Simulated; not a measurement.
# Cl4H2NTa: molecular dynamics

Aim: follow the molecule's vibrations and see whether its bonds hold. The start is relaxed first. Runs: 150 steps of 0.5 fs under a Langevin thermostat, set from 2000 K to 10 K by a schedule; 150 steps of 0.5 fs at constant energy (fourth-order Milne integrator), with velocities drawn for 400 K.

All numbers below are computed with an electronic-structure code (RKS PBE/def2-SVP).

**1. The structure to begin with**

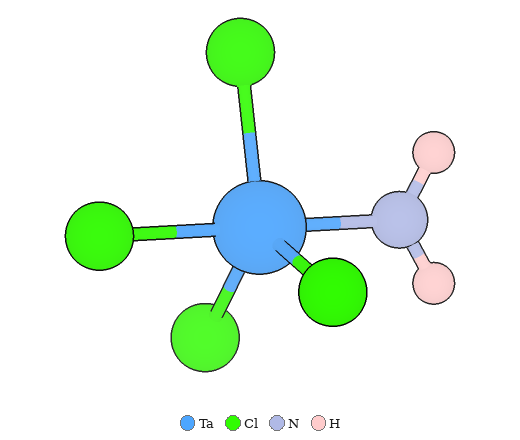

Start, viewed from a chosen angle; tantalum blue, chlorine green, nitrogen light blue, hydrogen pink.

As a file:

```xyz
8

Ta    0.0000    0.0000    0.0000
Cl    2.4700    0.0000    0.0000
N     0.0000    0.0000    2.1600
H    -0.2456   -0.8845    2.6900
H     0.2456    0.8845    2.6900
Cl    0.0000    0.0000   -2.4700
Cl   -1.2350    2.1390    0.0000
Cl   -1.2350   -2.1390    0.0000
```

**2. Preparing the start**

Contents of input.yaml:

```yaml
crystal:
  periodic: [false, false, false]
  atoms:
    - { symbol: Ta, position_ang: [0.0, 0.0, 0.0] }
    - { symbol: Cl, position_ang: [2.47, 0.0, 0.0] }
    - { symbol: "N", position_ang: [0.0, 0.0, 2.16] }
    - { symbol: H, position_ang: [-0.2456, -0.8845, 2.69] }
    - { symbol: H, position_ang: [0.2456, 0.8845, 2.69] }
    - { symbol: Cl, position_ang: [0.0, 0.0, -2.47] }
    - { symbol: Cl, position_ang: [-1.235, 2.139, 0.0] }
    - { symbol: Cl, position_ang: [-1.235, -2.139, 0.0] }
basis:
  gaussian: { orbitals: def2-SVP }
hamiltonian:
  xc: pbe
relax:
  f_tol: 0.02
  max_steps: 40
```

The run is started by

```bash
dft run input.yaml --threads 2 --pin off --max-ram 3072MiB --backend cpu --events-out ev --progress --plain --runs-dir out
```

What it wrote, cut to the lines that bear on the results:

```text
Warning: RAYON_NUM_THREADS=2 ignored (pool sized by the plan → 2); use --threads N
[...]
Functional definition: PBE
[...]
1372 factors; their error is unknown
[...]
mean field -53133.41310210 eV, -1952.6169163811 hartree, gradient 6.0e-5 eV, S^2 0.000000; 0 other end points of the search recorded, 0 dependent functions left out
[...]
reference -53133.41316494 eV, -1952.6169186905 hartree; 45, 45 occupied and 83, 83 virtual orbitals, 1372 factors
relax step   1: F+E_penalty+E_count = -53133.41310210 eV  Δ(F+E_penalty+E_count) = +0.000e0 eV  max|allowed force component| = 2.451e0 eV/Å  Δτ_max = 0.0000 Å  (32 SCF iters, accepted)
[...]
relax step   4: F+E_penalty+E_count = -53134.47600006 eV  Δ(F+E_penalty+E_count) = -4.663e-2 eV  max|allowed force component| = 2.312e-1 eV/Å  Δτ_max = 0.2000 Å  (37 SCF iters, accepted)
[...]
relax step   7: F+E_penalty+E_count = -53134.59169707 eV  Δ(F+E_penalty+E_count) = -4.672e-2 eV  max|allowed force component| = 4.319e-1 eV/Å  Δτ_max = 0.1983 Å  (35 SCF iters, accepted)
[...]
relax step  10: F+E_penalty+E_count = -53134.73781841 eV  Δ(F+E_penalty+E_count) = -5.064e-2 eV  max|allowed force component| = 1.852e-1 eV/Å  Δτ_max = 0.2000 Å  (35 SCF iters, accepted)
[...]
relax step  11: F+E_penalty+E_count = -53134.75127905 eV  Δ(F+E_penalty+E_count) = -1.346e-2 eV  max|allowed force component| = 4.436e-2 eV/Å  Δτ_max = 0.1161 Å  (36 SCF iters, accepted)
[...]
relax step  12: F+E_penalty+E_count = -53134.75185869 eV  Δ(F+E_penalty+E_count) = -5.796e-4 eV  max|allowed force component| = 9.104e-3 eV/Å  Δτ_max = 0.0204 Å  (31 SCF iters, accepted)
1372 factors; their error is unknown
[...]
mean field -53134.75185869 eV, -1952.6661147785 hartree, gradient 1.3e-5 eV, S^2 0.000000; 1 other end points of the search recorded, 0 dependent functions left out
[...]
reference -53134.75192042 eV, -1952.6661170470 hartree; 45, 45 occupied and 83, 83 virtual orbitals, 1372 factors
Total energy: -53134.75192042 eV, -1952.6661170470 hartree
Atom 0 at     0.231767    -0.003904     0.027587 Å, force     0.001610     0.009104     0.003448 eV/Å
Atom 1 at     2.528682    -0.035381    -0.294754 Å, force    -0.001637    -0.000896    -0.001132 eV/Å
Atom 2 at    -0.472763     0.006573     1.868082 Å, force     0.003179    -0.003330    -0.005658 eV/Å
Atom 3 at    -0.686900    -0.842021     2.401505 Å, force    -0.002621    -0.002007     0.000205 eV/Å
Atom 4 at    -0.663249     0.861270     2.400714 Å, force    -0.002163     0.001198     0.000204 eV/Å
Atom 5 at    -1.247798     0.018754    -1.759771 Å, force    -0.002411    -0.001723     0.000451 eV/Å
Atom 6 at     0.187996     2.338602     0.214224 Å, force     0.002732    -0.002763     0.000149 eV/Å
Atom 7 at     0.122265    -2.343893     0.212414 Å, force     0.001311     0.000417     0.002334 eV/Å
Dipole moment:    -0.188761     0.001282     0.501387 e Å
```

It took 52 s on 2 threads of Intel Xeon Platinum 8259CL at 2.50GHz (Skylake/Cascade Lake), shared host; peak memory 0.21 GiB.

Step by step:

| step | energy from step 1 (eV) | largest force component (eV/Å) |
| --- | --- | --- |
| 1 | 0.0000 | 2.4510 |
| 2 | -0.9312 | 0.6751 |
| 3 | -1.0163 | 0.3157 |
| 4 | -1.0629 | 0.2312 |
| 5 | -1.0809 | 0.3568 |
| 6 | -1.1319 | 0.3708 |
| 7 | -1.1786 | 0.4319 |
| 8 | -1.2174 | 0.6021 |
| 9 | -1.2741 | 0.4740 |
| 10 | -1.3247 | 0.1852 |
| 11 | -1.3382 | 0.0444 |
| 12 | -1.3388 | 0.0091 |

Step 1 is the start.

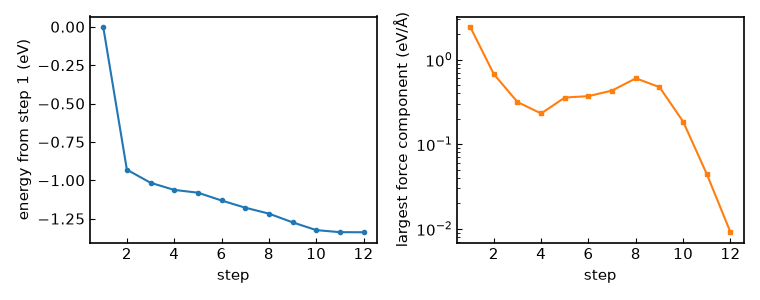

How energy and force went from step to step.

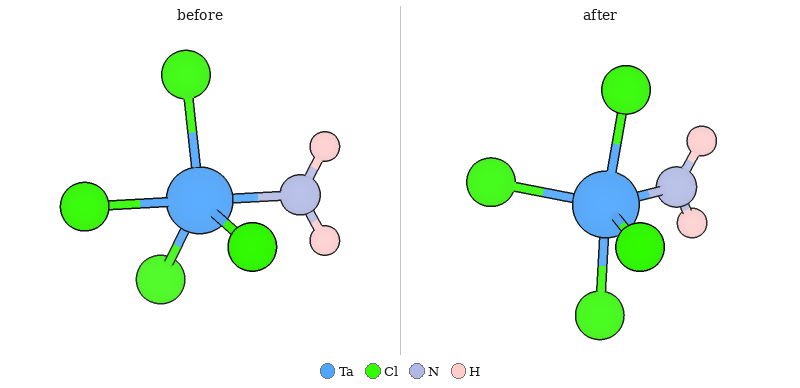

Before and after, at one scale.

After: Bond lengths: Ta1–Cl2 2.320 Å, Ta1–N3 1.971 Å, N3–H4 1.025 Å, N3–H5 1.025 Å, Ta1–Cl6 2.320 Å, Ta1–Cl7 2.350 Å, Ta1–Cl8 2.350 Å. Angles: Cl2–Ta1–N3 118.9°, Cl2–Ta1–Cl6 121.6°, Cl2–Ta1–Cl7 92.5°, Cl2–Ta1–Cl8 92.5°, N3–Ta1–Cl6 119.4°, N3–Ta1–Cl7 85.1°, N3–Ta1–Cl8 85.1°, Cl6–Ta1–Cl7 92.3°, Cl6–Ta1–Cl8 92.3°, Cl7–Ta1–Cl8 170.2°, Ta1–N3–H4 123.8°, Ta1–N3–H5 123.8°, H4–N3–H5 112.4°.

**3. Run 1**

150 steps of 0.5 fs under a Langevin thermostat, set from 2000 K to 10 K by a schedule, from the relaxed start.

Contents of input.yaml:

```yaml
crystal:
  periodic: [false, false, false]
  atoms:
    - { symbol: Ta, position_ang: [0.231767, -0.003904, 0.027587] }
    - { symbol: Cl, position_ang: [2.528682, -0.035381, -0.294754] }
    - { symbol: "N", position_ang: [-0.472763, 0.006573, 1.868082] }
    - { symbol: H, position_ang: [-0.6869, -0.842021, 2.401505] }
    - { symbol: H, position_ang: [-0.663249, 0.86127, 2.400714] }
    - { symbol: Cl, position_ang: [-1.247798, 0.018754, -1.759771] }
    - { symbol: Cl, position_ang: [0.187996, 2.338602, 0.214224] }
    - { symbol: Cl, position_ang: [0.122265, -2.343893, 0.212414] }
basis:
  gaussian: { orbitals: def2-SVP }
hamiltonian:
  xc: pbe
md:
  timestep: 0.5
  n_steps: 150
  ensemble: nvt_langevin
  temperature: 2000.0
  initial_velocities: maxwell_boltzmann
  seed: 95073
  friction: 0.005
  temperature_schedule:
    - { n_steps: 37, end_temperature: 2000.0 }
    - { n_steps: 113, end_temperature: 10.0 }
```

The run is started by

```bash
dft run input.yaml --threads 2 --pin off --max-ram 3072MiB --backend cpu --events-out ev --progress --plain --runs-dir out
```

What it wrote, cut to the lines that bear on the results:

```text
Warning: RAYON_NUM_THREADS=2 ignored (pool sized by the plan → 2); use --threads N
[...]
[... 1 set-up line as earlier in the session ...]
[...]
1372 factors; their error is unknown
[...]
mean field -53134.75174713 eV, -1952.6661106787 hartree, gradient 4.4e-5 eV, S^2 0.000000; 0 other end points of the search recorded, 0 dependent functions left out
[...]
reference -53134.75180878 eV, -1952.6661129445 hartree; 45, 45 occupied and 83, 83 virtual orbitals, 1372 factors
md step     0: t =     0.00 fs  T =  1750.0 K (target 2000.0 K)  F+E_penalty+E_count = -53134.75174713 eV  E_kin = 1.809640 eV  (30 SCF iters)
[...]
md step    18: t =     9.00 fs  T =  1115.3 K (target 2000.0 K)  F+E_penalty+E_count = -53134.09981638 eV  E_kin = 1.153351 eV  (33 SCF iters)
[...]
md step    36: t =    18.00 fs  T =   450.5 K (target 2000.0 K)  F+E_penalty+E_count = -53133.17075368 eV  E_kin = 0.465898 eV  (32 SCF iters)
[...]
md step    54: t =    27.00 fs  T =  1269.9 K (target 1709.4 K)  F+E_penalty+E_count = -53134.12429389 eV  E_kin = 1.313208 eV  (32 SCF iters)
[...]
md step    72: t =    36.00 fs  T =  1144.9 K (target 1392.4 K)  F+E_penalty+E_count = -53134.06103005 eV  E_kin = 1.183952 eV  (32 SCF iters)
md step    73: t =    36.50 fs  T =  1185.2 K (target 1374.8 K)  F+E_penalty+E_count = -53134.14391523 eV  E_kin = 1.225634 eV  (32 SCF iters)
md step    74: t =    37.00 fs  T =  1229.3 K (target 1357.2 K)  F+E_penalty+E_count = -53134.16643068 eV  E_kin = 1.271202 eV  (32 SCF iters)
```

**4. The output, continued: dynamics from the start**

Output, continued, cut to the lines that bear on the results:

```text
md step    75: t =    37.50 fs  T =  1081.5 K (target 1339.6 K)  F+E_penalty+E_count = -53134.12616710 eV  E_kin = 1.118329 eV  (32 SCF iters)
[...]
md step    94: t =    47.00 fs  T =   966.1 K (target 1005.0 K)  F+E_penalty+E_count = -53133.85454889 eV  E_kin = 0.999026 eV  (32 SCF iters)
[...]
md step   113: t =    56.50 fs  T =   685.6 K (target 670.4 K)  F+E_penalty+E_count = -53133.62519078 eV  E_kin = 0.708986 eV  (33 SCF iters)
[...]
md step   132: t =    66.00 fs  T =   879.3 K (target 335.8 K)  F+E_penalty+E_count = -53133.99231632 eV  E_kin = 0.909246 eV  (32 SCF iters)
[...]
md step   149: t =    74.50 fs  T =   968.4 K (target 36.4 K)  F+E_penalty+E_count = -53134.14952964 eV  E_kin = 1.001372 eV  (33 SCF iters)
[...]
md step   150: t =    75.00 fs  T =  1004.2 K (target 18.8 K)  F+E_penalty+E_count = -53134.19151527 eV  E_kin = 1.038427 eV  (32 SCF iters)
Total energy: -53134.19157743 eV, -1952.6455248219 hartree
Atom 0 at     0.199402     0.119931    -0.050338 Å, force     0.712378    -0.422850     0.184672 eV/Å
Atom 1 at     2.530448     0.062458    -0.357812 Å, force    -0.104936     0.306158    -0.020071 eV/Å
Atom 2 at    -0.579701     0.208137     1.758386 Å, force    -2.467795     0.581461     2.117442 eV/Å
Atom 3 at    -1.006220    -0.669615     2.235237 Å, force     0.981420     1.622178    -0.801074 eV/Å
Atom 4 at    -1.062024     1.120423     2.197944 Å, force     1.405458    -2.402467    -1.191556 eV/Å
Atom 5 at    -1.287232     0.296858    -1.772348 Å, force    -0.520740    -0.669680    -0.691370 eV/Å
Atom 6 at     0.116387     2.363955     0.002425 Å, force     0.370499     2.108152     0.355029 eV/Å
Atom 7 at     0.326875    -2.149541     0.245349 Å, force    -0.376283    -1.122951     0.046928 eV/Å
Dipole moment:    -0.434603     0.030376     0.433261 e Å
```

Wall time 10 min (2 threads of Intel Xeon Platinum 8259CL at 2.50GHz (Skylake/Cascade Lake), shared host); peak memory 0.23 GiB.

**5. The trajectory**

One step in 11; energies are changes from step 0:

| time (fs) | T (K) | potential energy change (meV/atom) |
| --- | --- | --- |
| 0.0 | 1750 | 0.0 |
| 5.5 | 1160 | 102.6 |
| 11.0 | 1469 | 53.6 |
| 16.5 | 975 | 146.9 |
| 22.0 | 756 | 139.4 |
| 27.5 | 1072 | 87.2 |
| 33.0 | 703 | 145.9 |
| 38.5 | 982 | 100.9 |
| 44.0 | 472 | 168.3 |
| 49.5 | 1349 | 59.3 |
| 55.0 | 670 | 141.8 |
| 60.5 | 1241 | 58.9 |
| 66.0 | 879 | 94.9 |
| 71.5 | 1086 | 64.3 |
| 75.0 | 1004 | 70.0 |

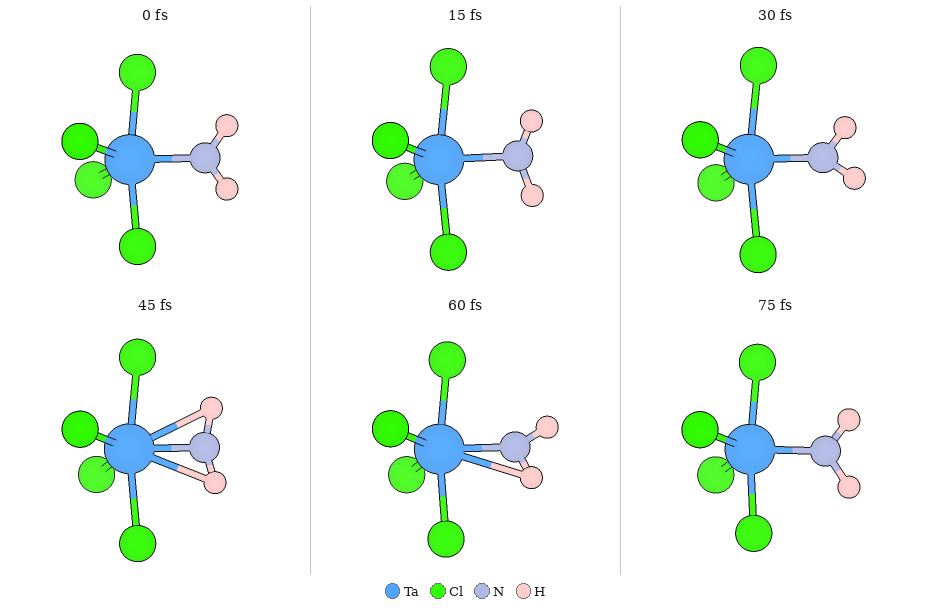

The system at six times, viewed from a chosen angle. Sticks join atoms within a bonding distance in each frame.

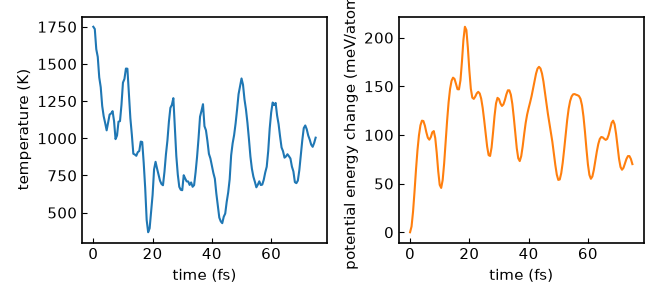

Time series of the run, each on its own scale.

**6. Snapshots as a file**

Positions (Å) and forces (eV/Å):

```xyz
8
time_fs=9.5 T=1225 dE=0.5021
Ta    0.225   -0.003    0.005   -0.303   -0.002    1.983
Cl    2.521   -0.046   -0.295   -0.164   -0.011   -0.077
N    -0.493   -0.027    1.889    1.280   -0.981   -1.898
H    -0.455   -0.638    2.687    0.539   -1.493    0.151
H    -1.044    0.679    2.270   -1.433    2.743    0.419
Cl   -1.274    0.053   -1.742    0.018    0.005   -0.048
Cl    0.202    2.454    0.247   -0.068   -1.343   -0.249
Cl    0.169   -2.425    0.255    0.130    1.082   -0.280
8
time_fs=19.0 T=395 dE=1.6629
Ta    0.221    0.003   -0.007   -0.829    0.080    2.090
Cl    2.487   -0.057   -0.301    0.225    0.022   -0.093
N    -0.535   -0.026    1.910    4.297   -3.562   -5.734
H    -0.056   -0.740    2.365    0.237   -1.385    2.352
H    -1.075    0.711    1.919   -4.004    5.237    1.950
Cl   -1.302    0.075   -1.731    0.084   -0.032    0.047
Cl    0.210    2.545    0.236   -0.094   -1.916   -0.260
Cl    0.217   -2.483    0.292    0.085    1.555   -0.351
8
time_fs=28.0 T=881 dE=0.8214
Ta    0.216    0.010   -0.018   -0.657    0.556    0.811
Cl    2.467   -0.059   -0.327    0.588    0.095   -0.154
N    -0.539    0.003    1.776    1.029   -1.438   -0.471
H    -0.327   -0.688    2.489    0.531   -1.282   -0.210
H    -1.007    0.613    2.373   -1.502    2.770    0.743
Cl   -1.316    0.113   -1.729    0.069   -0.084   -0.046
Cl    0.208    2.591    0.223   -0.001   -2.100   -0.270
Cl    0.260   -2.464    0.299   -0.056    1.483   -0.404
8
time_fs=37.5 T=1081 dE=0.6256
Ta    0.208    0.021   -0.028   -0.312    1.127   -0.192
Cl    2.451   -0.052   -0.346    0.845    0.265   -0.163
N    -0.569    0.026    1.737    0.359   -1.188   -0.803
H    -0.555   -0.938    2.086   -0.295    0.196    0.718
H    -0.700    0.791    2.357   -0.331    0.963    1.048
Cl   -1.326    0.171   -1.731   -0.047   -0.218   -0.148
Cl    0.193    2.608    0.208    0.094   -2.146   -0.099
Cl    0.310   -2.406    0.302   -0.313    1.002   -0.361
8
time_fs=47.0 T=966 dE=0.8972
Ta    0.201    0.040   -0.039    0.002    0.923    0.247
Cl    2.459   -0.039   -0.357    0.717    0.403   -0.137
N    -0.605    0.036    1.743    0.412   -2.014   -2.410
H    -0.771   -0.953    2.025   -0.061    1.217    1.111
H    -0.487    0.949    2.104   -0.435    1.125    1.897
Cl   -1.311    0.216   -1.727   -0.357   -0.325   -0.484
Cl    0.163    2.587    0.165    0.204   -1.805    0.092
Cl    0.351   -2.334    0.292   -0.482    0.475   -0.316
8
time_fs=56.0 T=711 dE=1.1308
Ta    0.198    0.067   -0.052    0.468    0.494    1.432
Cl    2.474   -0.022   -0.352    0.536    0.483   -0.214
N    -0.605    0.036    1.714   -0.963    0.708    3.678
H    -0.996   -0.436    2.586    0.262   -1.794   -1.984
H    -0.564    0.812    2.409    0.612    1.574   -1.503
Cl   -1.285    0.251   -1.722   -0.818   -0.413   -1.083
Cl    0.137    2.527    0.113    0.370   -1.095    0.089
Cl    0.358   -2.268    0.279   -0.468    0.043   -0.415
8
time_fs=65.5 T=893 dE=0.7684
Ta    0.196    0.096   -0.056    0.494   -0.565    1.858
Cl    2.503    0.017   -0.349    0.182    0.429   -0.112
N    -0.620    0.101    1.788    0.712    0.283   -1.684
H    -1.024   -0.736    2.314    0.655    1.968   -0.288
H    -0.531    1.151    1.947   -1.010   -1.604    1.255
Cl   -1.276    0.279   -1.733   -0.939   -0.516   -1.194
Cl    0.119    2.441    0.057    0.377    0.478    0.357
Cl    0.346   -2.204    0.260   -0.471   -0.473   -0.190
8
time_fs=75.0 T=1004 dE=0.5602
Ta    0.199    0.120   -0.050    0.712   -0.423    0.185
Cl    2.530    0.062   -0.358   -0.105    0.306   -0.020
N    -0.580    0.208    1.758   -2.468    0.582    2.117
H    -1.006   -0.670    2.235    0.981    1.622   -0.801
H    -1.062    1.120    2.198    1.405   -2.402   -1.192
Cl   -1.287    0.297   -1.772   -0.521   -0.670   -0.691
Cl    0.116    2.364    0.002    0.370    2.108    0.355
Cl    0.327   -2.150    0.245   -0.376   -1.123    0.047
```

Reading of run 1. The set-point goes from 2000 to 10 K in 75 fs, and the last tenth of the run averages 925 K. Such a rate, of order 10^16 K/s, is far beyond any furnace or quench, and the atoms lag the set-point. The bonds all hold.

**7. Run 2**

150 steps of 0.5 fs at constant energy (fourth-order milne integrator), with velocities drawn for 400 K, from the relaxed start.

input.yaml: that of step 3 with these lines changed.

```diff
@@ -18,9 +18,5 @@
   n_steps: 150
-  ensemble: nvt_langevin
-  temperature: 2000.0
+  ensemble: nve_milne
+  temperature: 400.0
   initial_velocities: maxwell_boltzmann
-  seed: 95073
-  friction: 0.005
-  temperature_schedule:
-    - { n_steps: 37, end_temperature: 2000.0 }
-    - { n_steps: 113, end_temperature: 10.0 }
+  seed: 643896
```

The run is started by

```bash
dft run input.yaml --threads 2 --pin off --max-ram 3072MiB --backend cpu --events-out ev --progress --plain --runs-dir out
```

What it wrote, cut to the lines that bear on the results:

```text
Warning: RAYON_NUM_THREADS=2 ignored (pool sized by the plan → 2); use --threads N
[...]
[... 1 set-up line as earlier in the session ...]
[...]
1372 factors; their error is unknown
[...]
mean field -53134.75174713 eV, -1952.6661106787 hartree, gradient 4.4e-5 eV, S^2 0.000000; 0 other end points of the search recorded, 0 dependent functions left out
[...]
reference -53134.75180878 eV, -1952.6661129445 hartree; 45, 45 occupied and 83, 83 virtual orbitals, 1372 factors
md step     0: t =     0.00 fs  T =   400.0 K  F+E_penalty+E_count = -53134.75174713 eV  E_kin = 0.310224 eV  conserved = -53134.44152313 eV  (30 SCF iters)
[...]
md step    19: t =     9.50 fs  T =   301.2 K  F+E_penalty+E_count = -53134.67512506 eV  E_kin = 0.233600 eV  conserved = -53134.44152535 eV  (32 SCF iters)
[...]
md step    38: t =    19.00 fs  T =   180.7 K  F+E_penalty+E_count = -53134.58166715 eV  E_kin = 0.140141 eV  conserved = -53134.44152610 eV  (32 SCF iters)
[...]
md step    57: t =    28.50 fs  T =   147.6 K  F+E_penalty+E_count = -53134.55600875 eV  E_kin = 0.114482 eV  conserved = -53134.44152630 eV  (33 SCF iters)
[...]
md step    74: t =    37.00 fs  T =   218.7 K  F+E_penalty+E_count = -53134.61116477 eV  E_kin = 0.169639 eV  conserved = -53134.44152578 eV  (33 SCF iters)
md step    75: t =    37.50 fs  T =   209.3 K  F+E_penalty+E_count = -53134.60388703 eV  E_kin = 0.162363 eV  conserved = -53134.44152378 eV  (32 SCF iters)
```

**8. More of the same log: dynamics from the start**

The log, continued, cut to the lines that bear on the results:

```text
md step    76: t =    38.00 fs  T =   198.5 K  F+E_penalty+E_count = -53134.59548455 eV  E_kin = 0.153959 eV  conserved = -53134.44152571 eV  (32 SCF iters)
[...]
md step    94: t =    47.00 fs  T =   235.1 K  F+E_penalty+E_count = -53134.62385496 eV  E_kin = 0.182331 eV  conserved = -53134.44152427 eV  (31 SCF iters)
[...]
md step   112: t =    56.00 fs  T =   144.8 K  F+E_penalty+E_count = -53134.55381954 eV  E_kin = 0.112294 eV  conserved = -53134.44152516 eV  (33 SCF iters)
[...]
md step   130: t =    65.00 fs  T =    65.3 K  F+E_penalty+E_count = -53134.49218430 eV  E_kin = 0.050659 eV  conserved = -53134.44152537 eV  (32 SCF iters)
[...]
md step   148: t =    74.00 fs  T =   111.1 K  F+E_penalty+E_count = -53134.52769105 eV  E_kin = 0.086166 eV  conserved = -53134.44152488 eV  (33 SCF iters)
[...]
md step   150: t =    75.00 fs  T =    97.1 K  F+E_penalty+E_count = -53134.51680036 eV  E_kin = 0.075274 eV  conserved = -53134.44152639 eV  (33 SCF iters)
Total energy: -53134.51686172 eV, -1952.6574787992 hartree
Atom 0 at     0.239435     0.039122     0.019042 Å, force    -0.512117    -0.911320     0.443915 eV/Å
Atom 1 at     2.523560    -0.098506    -0.390911 Å, force     0.077801     0.124682     0.084233 eV/Å
Atom 2 at    -0.794508     0.009243     1.715239 Å, force     0.890912    -0.178377    -1.079611 eV/Å
Atom 3 at    -1.050602    -0.911671     2.080511 Å, force    -0.241723     0.259540     0.502856 eV/Å
Atom 4 at    -1.003343     0.881795     2.199482 Å, force    -0.273483    -0.192719     0.490728 eV/Å
Atom 5 at    -1.247443    -0.121551    -1.706712 Å, force    -0.075190     0.313741    -0.342480 eV/Å
Atom 6 at     0.259604     2.387937     0.353458 Å, force     0.035583    -0.475662    -0.201234 eV/Å
Atom 7 at     0.163427    -2.409077     0.235137 Å, force     0.098218     1.060116     0.101594 eV/Å
Dipole moment:    -0.270764     0.167517     0.375902 e Å
```

Wall time 9.2 min (2 threads of Intel Xeon Platinum 8259CL at 2.50GHz (Skylake/Cascade Lake), shared host); peak memory 0.22 GiB.

(Part 1 of 2 ends here.)
